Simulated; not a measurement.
CH₇NO₂Si

```xyz
12

C    -0.6386    1.5230    0.1736
N     2.0209    0.4321    0.5995
O     0.4085   -0.9636   -1.1169
O     1.1921    1.3797   -2.0032
Si    0.7786    0.5820   -0.6005
H    -1.5078    1.5127   -0.4925
H    -0.3677    2.5723    0.3417
H    -0.9405    1.0923    1.1347
H     2.9361    0.0916    0.3240
H     2.1234    1.1854    1.2707
H     0.4998   -1.6281   -0.4194
H     1.4191    0.7934   -2.7388
```

Geometry: B3LYP/6-31G*.

All numbers below come from an electronic-structure code, isolated molecule in a Gaussian basis; Kohn-Sham density functional theory, functional PBE0.

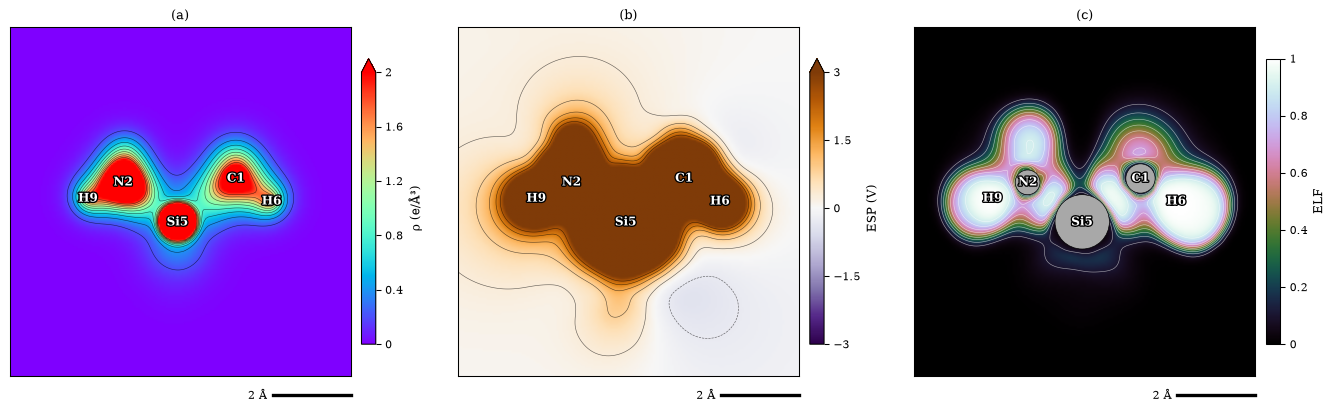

Figure 1. (a) electron density; (b) electrostatic potential; (c) ELF on the plane of atoms C1, Si5 and N2. Grey discs cover the atomic cores in the ELF map.

What do the fields say about this system?

Atoms in the plane: C, N, Si and H. Si–N (1.73 Å): ρ is about 1.1 e/Å³ halfway; the ELF peaks at about 0.90 between the atoms (a shared but strongly polarised pair). C–Si (1.87 Å): ρ at the midpoint is about 1 e/Å³; the ELF peaks at about 0.95 between the atoms (localised, covalent bonding). N–H (1.01 Å): the density is about 2.8 e/Å³ at the midpoint; the ELF climbs to about 1 towards the hydrogen, as it does in any bond to H; a covalent bond by its length. C–H (1.10 Å): ρ at the midpoint is about 1.9 e/Å³; the ELF climbs to about 1 towards the hydrogen: an ordinary covalent bond to hydrogen. In this plane, outside the dense part of the molecule, the potential is most negative (−0.4 V) near O4, which lies off the plane.

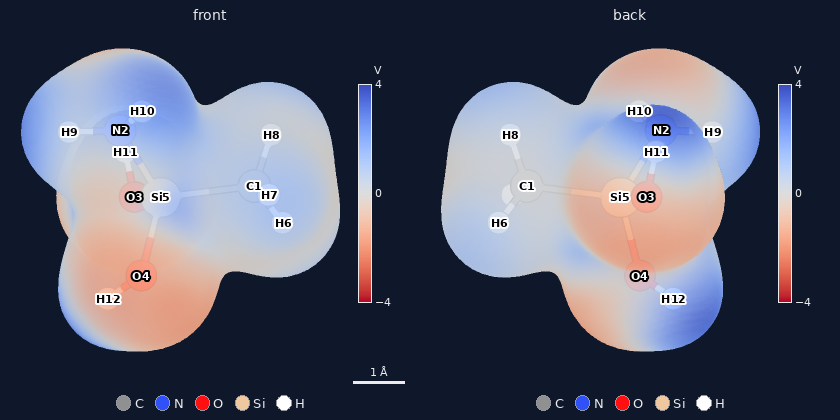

Figure 2. The molecular electrostatic potential painted on the density surface at 0.004 e/bohr³, seen from the front and from behind; the colour scale runs from red (negative) to blue (positive).

Describe the electrostatic potential map.

The most negative region (about −1.7 V) lies over O4, the most positive (about +3.2 V) over H11 and H12. O4 is a likely acceptor of a hydrogen bond.

What dipole moment does the calculation give?

Its dipole moment is 1.68 D.

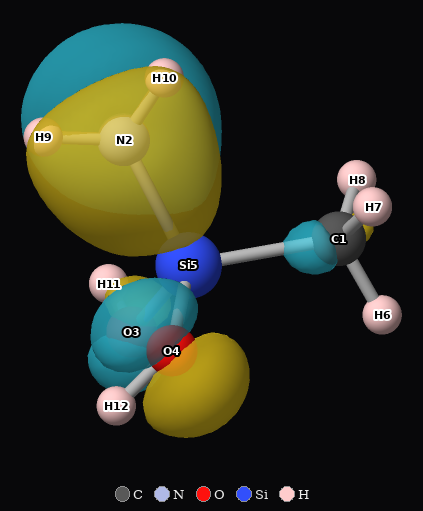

Figure 3. The HOMO at ±0.1 Å⁻³ᐟ² (yellow and cyan are the two phases), seen across its widest extent.

Where does this orbital lie, and at what energy?

It lies mainly on N2 (about 65 %), O4 (about 10 %) and Si5 (about 10 %). Its energy is −7.65 eV.

Timing: the run behind this (12 atoms in its input) took 10 s of wall time on 2 threads of Arm Neoverse V1. Launch command: `dft run input.yaml --threads 2 --pin off --max-ram 4350MiB --events-out events.jsonl --progress --plain --runs-dir runs`. The host was shared, so the time is rough. The program was a development build.
